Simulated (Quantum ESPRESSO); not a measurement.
# Band gap under strain: 2H-WSeTe monolayer

Runs of 2H-WSeTe monolayer, by PBE in Quantum ESPRESSO; each point is a run of its own. Spin–orbit coupling is left out.

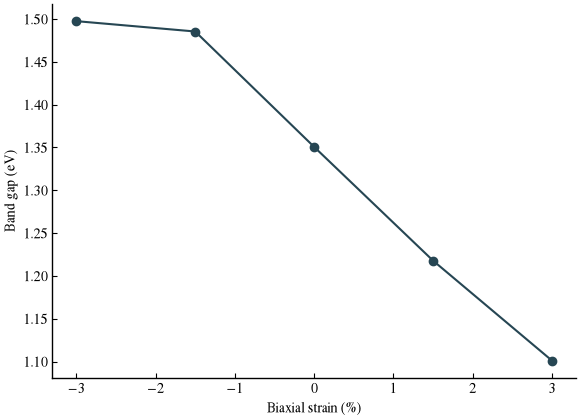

The gap is 1.35 eV in the starting cell, from which the strain counts, 1.50 eV at −3 % and 1.10 eV at +3 %. The gaps are taken between the mesh's k-points, so a finer mesh can make them a little smaller.

Unless a measurement is named, the values are calculated.

Run time: 4.5 min on 2 MPI ranks of Arm Neoverse V2, shared host (Quantum ESPRESSO, whole script of 5 runs, PBE, TeWSe, k-mesh 12×12×1, cutoff 40 Ry).

[This study's Quantum ESPRESSO runs used version 7.5.]
